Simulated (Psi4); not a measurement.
# SiH3OF (SMILES O[SiH2]F) at M06-L/cc-pVTZ

Aim: the vertical ionisation energy of SiH3OF at M06-L/cc-pVTZ, from 2 runs. Input form: a Python script.

The calculation is run with Psi4 1.11.

**1. Starting point**

SiH3OF: 6 atoms, total charge 0, spin state singlet. SMILES: `O[SiH2]F`. Geometry: relaxed at PBE0-D4/def2-TZVP. This is one conformer, not always the lowest.

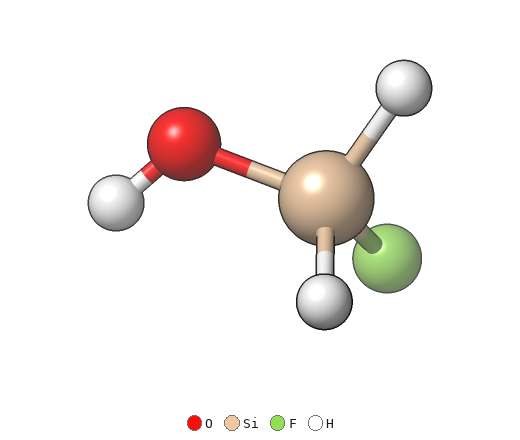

Viewed from a chosen angle; oxygen red, silicon light orange, fluorine green, hydrogen white.

**2. The energy at M06-L/cc-pVTZ**

Contents of fh3osi.py:

```python
import psi4

psi4.set_memory('1600 MB')
psi4.set_num_threads(1)
psi4.core.set_output_file('psi4.out', False)

mol = psi4.geometry("""
0 1
O     -0.853500    -0.209200    -0.924100
Si     0.378300    -0.009300     0.123900
F      0.180800    -0.922800     1.417800
H     -1.714200     0.150200    -0.705600
H      1.595600    -0.458500    -0.575800
H      0.455100     1.385600     0.617600
symmetry c1
""")

options = {'basis': 'cc-pVTZ', 'puream': True, 'scf_type': 'pk', 'dft_radial_points': 99, 'dft_spherical_points': 590}
psi4.set_options(options)

E, wfn = psi4.energy("M06-L", return_wfn=True)
print('E =', round(E, 9))
```

Run with:

```sh
$ python fh3osi.py
```

psi4.out:

```text
[...]
  Running in c1 symmetry.
[...]
  Nuclear repulsion =  119.528429804854525
[...]
  Multiplicity = 1
[...]
  Nalpha       = 17
  Nbeta        = 17
[...]
    Number of basis functions: 136
[...]
   @RKS iter   1:  -466.29383547317281   -2.91251e-01   6.05542e-03 DIIS/ADIIS
[...]
   @RKS iter   9:  -466.51648141600288   -1.25993e-08   3.43660e-07 DIIS
[...]
    Orbital Energies [Eh]
    ---------------------
    Doubly Occupied:
       1A    -65.882698     2A    -24.490654     3A    -18.987521
       4A     -5.286620     5A     -3.597534     6A     -3.595461
       7A     -3.593757     8A     -1.165676     9A     -0.999198
      10A     -0.546507    11A     -0.471978    12A     -0.412525
      13A     -0.405125    14A     -0.379465    15A     -0.342917
      16A     -0.316029    17A     -0.297891
[...]
  @RKS Final Energy:  -466.51648141600288
   => Energetics <=
    Nuclear Repulsion Energy =            119.5284298048545253
    One-Electron Energy =                -884.2643065494260100
    Two-Electron Energy =                 339.4373246054514652
    DFT Exchange-Correlation Energy =     -41.2179292768828702
    Empirical Dispersion Energy =           0.0000000000000000
    VV10 Nonlocal Energy =                  0.0000000000000000
    Total Energy =                       -466.5164814160028754
[...]
 Multipole Moments:
 ------------------------------------------------------------------------------------
     Multipole            Electronic (a.u.)      Nuclear  (a.u.)        Total (a.u.)
 ------------------------------------------------------------------------------------
 L = 1.  Multiply by 2.5417464519 to convert [e a0] to [Debye]
 Dipole X            :         -0.4636185            0.1287650           -0.3348534
 Dipole Y            :         -1.9616686            2.4552553            0.4935867
 Dipole Z            :          2.2625294           -2.3910241           -0.1284947
 Magnitude           :                                                    0.6101357
[...]
```

The script printed:

```text
E = -466.516481416
```

It took 36 s on 1 thread of INTEL XEON PLATINUM 8581C at 2.10GHz (Emerald Rapids), shared host; peak memory 1.2 GiB.

**3. The doublet cation, same level**

Contents of job.py:

```python
import psi4

psi4.set_memory(1600000000)
psi4.set_num_threads(1)
psi4.core.set_output_file('psi4.out', False)

geom = psi4.geometry("""
1 2
O     -0.853500    -0.209200    -0.924100
Si     0.378300    -0.009300     0.123900
F      0.180800    -0.922800     1.417800
H     -1.714200     0.150200    -0.705600
H      1.595600    -0.458500    -0.575800
H      0.455100     1.385600     0.617600
symmetry c1
""")

options = {'basis': 'cc-pVTZ', 'reference': 'uks', 'puream': True, 'scf_type': 'pk', 'dft_radial_points': 99, 'dft_spherical_points': 590, 'maxiter': 100}
psi4.set_options(options)

e_tot, wfn = psi4.energy('m06-l', return_wfn=True)
print(f'total energy {e_tot:.8f} hartree = {e_tot * 27.211386:.5f} eV')
```

Run with:

```sh
$ python job.py
```

psi4.out:

```text
[...]
  Running in c1 symmetry.
[...]
  Nuclear repulsion =  119.528429804854525
[...]
  Multiplicity = 2
[...]
  Nalpha       = 17
  Nbeta        = 16
[...]
    Number of basis functions: 136
[...]
   @UKS iter   1:  -465.88288107921915    1.19703e-01   5.64122e-03 ADIIS/DIIS
[...]
   @UKS iter  14:  -466.08920170226503   -4.86676e-08   1.39525e-07 DIIS
[...]
   @S^2 Observed:                7.564701374E-01
[...]
    Orbital Energies [Eh]
    ---------------------
    Alpha Occupied:
       1A    -66.174374     2A    -24.760262     3A    -19.300329
       4A     -5.578307     5A     -3.888607     6A     -3.887598
       7A     -3.886023     8A     -1.427097     9A     -1.301063
      10A     -0.833096    11A     -0.753857    12A     -0.693044
      13A     -0.674682    14A     -0.650020    15A     -0.628365
      16A     -0.605650    17A     -0.602674
    Alpha Virtual:
      18A     -0.225733    19A     -0.222242    20A     -0.183556
      21A     -0.149566    22A     -0.124825    23A     -0.030737
      24A     -0.014109    25A     -0.007631    26A      0.053501
[...]
  @UKS Final Energy:  -466.08920170226503
   => Energetics <=
    Nuclear Repulsion Energy =            119.5284298048545253
    One-Electron Energy =                -874.6922342234095140
    Two-Electron Energy =                 329.9125544564265056
    DFT Exchange-Correlation Energy =     -40.8379517401365817
    Empirical Dispersion Energy =           0.0000000000000000
    VV10 Nonlocal Energy =                  0.0000000000000000
    Total Energy =                       -466.0892017022650293
  UHF NO Occupations:
  HONO-2 :   15  A 1.9991228
  HONO-1 :   16  A 1.9980879
[...]
 Multipole Moments:
 ------------------------------------------------------------------------------------
     Multipole            Electronic (a.u.)      Nuclear  (a.u.)        Total (a.u.)
 ------------------------------------------------------------------------------------
 L = 1.  Multiply by 2.5417464519 to convert [e a0] to [Debye]
 Dipole X            :         -0.1414691            0.1287650           -0.0127040
 Dipole Y            :         -1.1970222            2.4552553            1.2582331
 Dipole Z            :          1.8140098           -2.3910241           -0.5770143
 Magnitude           :                                                    1.3842895
[...]
```

On the terminal:

```text
total energy -466.08920170 hartree = -12682.93318 eV
```

Wall time 68 s (1 thread of INTEL XEON PLATINUM 8581C at 2.10GHz (Emerald Rapids), shared host); peak memory 1.2 GiB.

**4. Outcome**

At M06-L/cc-pVTZ:

| quantity | value |
| --- | --- |
| singlet SiH3OF: total energy | -466.51648 Eh |
| singlet SiH3OF: dipole moment | 1.55 D |
| singlet SiH3OF: HOMO energy | -8.11 eV |
| singlet SiH3OF: LUMO energy | 0.39 eV |
| singlet SiH3OF: HOMO–LUMO gap | 8.49 eV |
| doublet cation: total energy | -466.08920 Eh |
| doublet cation: HOMO energy (highest over α and β) | -15.77 eV |
| doublet cation: LUMO energy (lowest over α and β) | -15.12 eV |
| doublet cation: ⟨S²⟩ | 0.756 |
| vertical ionisation energy (to the doublet cation) | 11.627 eV |

In words: The vertical ionisation energy comes to 11.63 eV (268 kcal/mol). −ε(HOMO) before ionisation, 8.11 eV, is 3.52 eV below this ionisation energy.
